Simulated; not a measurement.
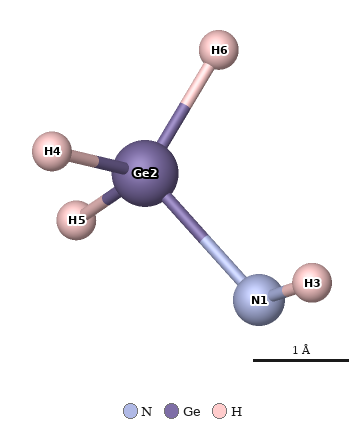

Fig. 1: The input geometry (ball-and-stick view, seen at a tilt; atoms are numbered from 1 in the order of the input). Sticks mark near contacts.

# Geometry relaxation, with input and output: GeNH$_{4}$

System: GeNH$_{4}$, multiplicity 2.
Method: PBE0/def2-SVP, UKS.

Figures and captions count atoms from 1; the log counts them from 0 in places.

The input:
```yaml
basis:
  gaussian:
    orbitals: def2-SVP
crystal:
  periodic: [false, false, false]
  atoms:
    - {symbol: N, position_ang: [-0.023300, 0.687100, -0.062700]}
    - {symbol: Ge, position_ang: [0.665200, -0.761400, 0.866600]}
    - {symbol: H, position_ang: [0.253900, 1.598400, 0.272500]}
    - {symbol: H, position_ang: [2.201600, -0.714800, 0.804900]}
    - {symbol: H, position_ang: [0.114900, -2.015200, 0.184600]}
    - {symbol: H, position_ang: [0.217300, -0.676000, 2.335700]}
magnetization:
  spin_polarized: true
  initial_magnetization: 1
hamiltonian:
  xc: pbe0
relax: {}
```

Run on 1 thread of Arm Neoverse V2, 24 GiB of memory available, shared host.

Launch command:
```bash
dft run in.yaml --threads 1 --pin off --max-ram 3480MiB --events-out events.jsonl --progress --plain --runs-dir runs
```

What the program printed:
```
The last accepted step is kept in runs//last_step.txt (removed where the run ends without a failure and the disk answers)
Functional definition: PBE0
  name "PBE0"
  parameter a = 0.25
  parameter kappa = 0.804
  parameter beta = 0.06672455060314922
  exchange = (1 - a)*pbe_x(kappa = kappa, mu = beta*pi^2/3) + a*exact_x
  correlation = pbe_c(beta = beta)
721 factors; integrals over basis functions are off by at most 2.5e-4 eV
mean field evaluation 1: about -58049.9988 eV, gradient 2.9e1 eV
mean field evaluation 2: about -58042.9420 eV, gradient 4.7e1 eV
mean field evaluation 4: about -58053.9020 eV, gradient 9.4e-1 eV
mean field evaluation 8: about -58053.9174 eV, gradient 3.2e-2 eV
mean field evaluation 16: about -58053.9174 eV, gradient 9.9e-6 eV
mean field -58053.91740351 eV, -2133.4421142206 hartree, gradient 1.0e-5 eV, S^2 0.753993; 2 other end points of the search recorded, 0 dependent functions left out
the calculation of the forces begins
reference -58053.91742708 eV, -2133.4421150866 hartree; 22, 21 occupied and 44, 45 virtual orbitals, 721 factors
relax step   1: F+E_penalty+E_count = -58053.91740351 eV  Δ(F+E_penalty+E_count) = +0.000e0 eV  max|allowed force component| = 6.800e-1 eV/Å  Δτ_max = 0.0000 Å  (40 SCF iters, accepted)
these checks for a lower state are left out or cut short: starts, cluster_reference, orbital_swaps, neighbouring_geometries, increment
721 factors; integrals over basis functions are off by at most 2.6e-4 eV
mean field -58053.94551450 eV, -2133.4431472804 hartree, gradient 1.4e-5 eV, S^2 0.754038; 0 other end points of the search recorded, 0 dependent functions left out
the calculation of the forces begins
reference -58053.94553811 eV, -2133.4431481478 hartree; 22, 21 occupied and 44, 45 virtual orbitals, 721 factors
relax step   2: F+E_penalty+E_count = -58053.94551450 eV  Δ(F+E_penalty+E_count) = -2.811e-2 eV  max|allowed force component| = 2.789e-1 eV/Å  Δτ_max = 0.0327 Å  (31 SCF iters, accepted)
these checks for a lower state are left out or cut short: starts, cluster_reference, orbital_swaps, neighbouring_geometries, increment
721 factors; integrals over basis functions are off by at most 2.6e-4 eV
mean field evaluation 32: about -58053.9533 eV, gradient 2.6e-5 eV
mean field -58053.95333686 eV, -2133.4434347468 hartree, gradient 1.6e-5 eV, S^2 0.754073; 0 other end points of the search recorded, 0 dependent functions left out
the calculation of the forces begins
reference -58053.95336042 eV, -2133.4434356125 hartree; 22, 21 occupied and 44, 45 virtual orbitals, 721 factors
relax step   3: F+E_penalty+E_count = -58053.95333686 eV  Δ(F+E_penalty+E_count) = -7.822e-3 eV  max|allowed force component| = 2.405e-1 eV/Å  Δτ_max = 0.0493 Å  (32 SCF iters, accepted)
these checks for a lower state are left out or cut short: starts, cluster_reference, orbital_swaps, neighbouring_geometries, increment
721 factors; integrals over basis functions are off by at most 2.6e-4 eV
mean field -58053.95295379 eV, -2133.4434206690 hartree, gradient 1.5e-5 eV, S^2 0.754076; 0 other end points of the search recorded, 0 dependent functions left out
the calculation of the forces begins
reference -58053.95297730 eV, -2133.4434215333 hartree; 22, 21 occupied and 44, 45 virtual orbitals, 721 factors
relax step   4: F+E_penalty+E_count = -58053.95295379 eV  Δ(F+E_penalty+E_count) = +3.831e-4 eV  max|allowed force component| = 1.958e-1 eV/Å  Δτ_max = 0.0146 Å  (34 SCF iters, rejected (line search))
these checks for a lower state are left out or cut short: starts, cluster_reference, orbital_swaps, neighbouring_geometries, increment
721 factors; integrals over basis functions are off by at most 2.6e-4 eV
mean field -58053.95437816 eV, -2133.4434730136 hartree, gradient 1.4e-5 eV, S^2 0.754056; 0 other end points of the search recorded, 0 dependent functions left out
the calculation of the forces begins
reference -58053.95440168 eV, -2133.4434738780 hartree; 22, 21 occupied and 44, 45 virtual orbitals, 721 factors
relax step   5: F+E_penalty+E_count = -58053.95437816 eV  Δ(F+E_penalty+E_count) = -1.041e-3 eV  max|allowed force component| = 7.557e-3 eV/Å  Δτ_max = 0.0071 Å  (28 SCF iters, accepted)
721 factors; integrals over basis functions are off by at most 2.6e-4 eV
mean field evaluation 64: about -58053.9544 eV, gradient 8.5e-5 eV
```

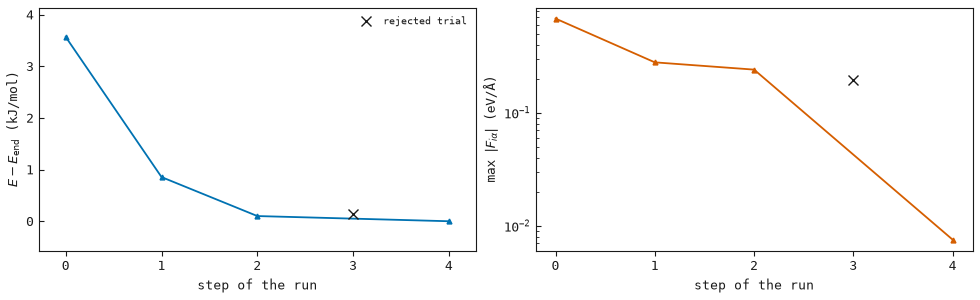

Fig. 2: Progress of the relaxation, step by step (the first geometry is step 0 here and step 1 in the log).

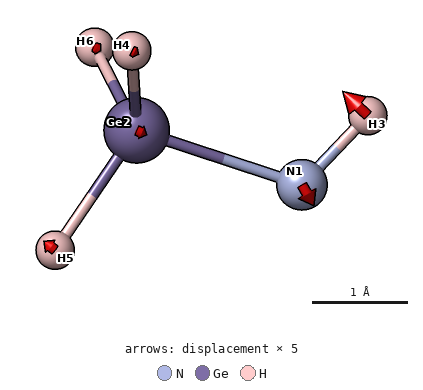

Fig. 3: The starting structure with the displacements as red arrows, magnified 5 times (ball-and-stick view, seen at a tilt). The two geometries are laid on each other by the best rigid fit. H3 moves most after the best rigid fit: 0.077 Å. Largest moves by element: H 0.077 Å, N 0.054 Å, Ge 0.026 Å. Among the contacts that change: N1–H3 1.010 → 1.032 Å, N1–Ge2 1.854 → 1.868 Å, Ge2–H4 1.538 → 1.544 Å, Ge2–H5 1.530 → 1.534 Å. Among the angles that change: Ge2–N1–H3 115.9° → 107.7°. The energy falls by 3.57 kJ/mol in 4 geometry steps. Largest force component: 0.68 eV/Å at the start, 0.0076 eV/Å at the end. The line search rejected the trial step at point 3 (counted from 0) and went back. (Atoms are counted from 1 in the order of the input.)

```
mean field -58053.95437816 eV, -2133.4434730136 hartree, gradient 1.4e-5 eV, S^2 0.754056; 3 other end points of the search recorded, 0 dependent functions left out
the calculation of the forces begins
reference -58053.95440168 eV, -2133.4434738780 hartree; 22, 21 occupied and 44, 45 virtual orbitals, 721 factors
Total energy: -58053.95440168 eV, -2133.4434738780 hartree
Atom 0 at    -0.055404     0.696148    -0.104667 Å, force     0.002388    -0.000528     0.003062 eV/Å
Atom 1 at     0.654582    -0.742936     0.852106 Å, force    -0.005516    -0.002424    -0.007070 eV/Å
Atom 2 at     0.295717     1.564832     0.327864 Å, force     0.002842     0.003268     0.003602 eV/Å
Atom 3 at     2.197121    -0.703351     0.791793 Å, force    -0.001731     0.003649    -0.000675 eV/Å
Atom 4 at     0.131571    -2.032287     0.206857 Å, force     0.002129    -0.007557     0.002946 eV/Å
Atom 5 at     0.206012    -0.664306     2.327648 Å, force    -0.000112     0.003592    -0.001866 eV/Å
Dipole moment:     0.198936     0.047154     0.256489 e Å
```

Trajectory as extended XYZ (Å, eV, eV/Å), 5 frames, from step=1 to step=5:
```
6
Properties=species:S:1:pos:R:3:forces:R:3 step=1 energy=-58053.91740
N    -0.0233    0.6871   -0.0627   -0.5271  -0.6800  -0.6646
Ge    0.6652   -0.7614    0.8666    0.0386   0.2893   0.0386
H     0.2539    1.5984    0.2725    0.4013   0.6122   0.5040
H     2.2016   -0.7148    0.8049    0.1045  -0.0755   0.0018
H     0.1149   -2.0152    0.1846    0.0101  -0.0732   0.0159
H     0.2173   -0.6760    2.3357   -0.0275  -0.0729   0.1043
6
Properties=species:S:1:pos:R:3:forces:R:3 step=2 energy=-58053.94551
N    -0.0429    0.6920   -0.0884   -0.2165  -0.0591  -0.2789
Ge    0.6617   -0.7386    0.8612    0.0667  -0.0902   0.0882
H     0.2667    1.5933    0.2894    0.1501   0.1142   0.1915
H     2.2045   -0.7266    0.8008    0.0052   0.0334   0.0027
H     0.1275   -2.0144    0.2011   -0.0075  -0.0320  -0.0092
H     0.2123   -0.6876    2.3374    0.0020   0.0336   0.0057
6
Properties=species:S:1:pos:R:3:forces:R:3 step=3 energy=-58053.95334
N    -0.0553    0.6934   -0.1045    0.0209   0.2405   0.0208
Ge    0.6537   -0.7391    0.8508    0.0505  -0.1419   0.0699
H     0.2929    1.5702    0.3241   -0.0528  -0.1538  -0.0644
H     2.1983   -0.7072    0.7957   -0.0256   0.0171  -0.0115
H     0.1307   -2.0310    0.2057    0.0110   0.0214   0.0137
H     0.2094   -0.6682    2.3298   -0.0040   0.0166  -0.0284
6
Properties=species:S:1:pos:R:3:forces:R:3 step=4 energy=-58053.95295 accepted=F
N    -0.0570    0.7059   -0.1070    0.0452  -0.1958   0.0635
Ge    0.6526   -0.7476    0.8496   -0.0391   0.1881  -0.0556
H     0.2975    1.5708    0.3300    0.0191   0.0002   0.0247
H     2.1950   -0.7036    0.7910   -0.0009  -0.0010  -0.0064
H     0.1358   -2.0428    0.2126   -0.0182   0.0093  -0.0238
H     0.2057   -0.6646    2.3254   -0.0060  -0.0008  -0.0025
6
Properties=species:S:1:pos:R:3:forces:R:3 step=5 energy=-58053.95438
N    -0.0554    0.6961   -0.1047    0.0024  -0.0005   0.0031
Ge    0.6546   -0.7429    0.8521   -0.0055  -0.0024  -0.0071
H     0.2957    1.5648    0.3279    0.0028   0.0033   0.0036
H     2.1971   -0.7034    0.7918   -0.0017   0.0036  -0.0007
H     0.1316   -2.0323    0.2069    0.0021  -0.0076   0.0029
H     0.2060   -0.6643    2.3276   -0.0001   0.0036  -0.0019
```

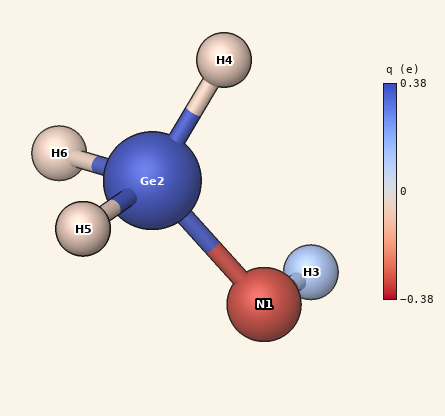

Fig. 4: Mulliken charges, as the colour of each atom (ball-and-stick view, seen at a tilt; atoms are numbered from 1 in the order of the input). By element: N −0.32, Ge +0.37 and H −0.06 to +0.14 e.

Summary:

| quantity | value |
| --- | --- |
| outcome | converged |
| total energy | −2133.443474 hartree |
| basis functions | 66 |
| largest force | 0.009 eV/Å |
| ⟨S²⟩ | 0.754 |
| SCF solution under orbital rotations | stable |
| dipole moment | 1.58 D |
| wall time | 14 s |
| peak memory | 0.16 GiB |
